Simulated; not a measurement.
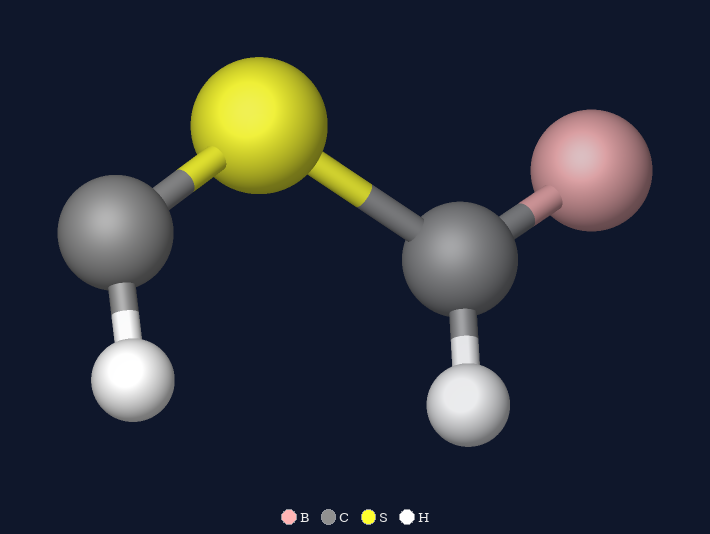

Charge 0, doublet. Computed geometry: PBE-D4/def2-SVP optimisation. No frequency run is at hand to confirm it as a minimum. Method: UKS PBE-D4/def2-SVP.

Computed properties:

The species is C2H2BS.
- dipole moment: 1.51 D
- ⟨S²⟩ of the determinant: 0.759

Run time: the run behind this (6 atoms in its input) took 25 s (wall time) on 2 threads of Arm Neoverse V2. The host was shared with other jobs. The program was a development build.
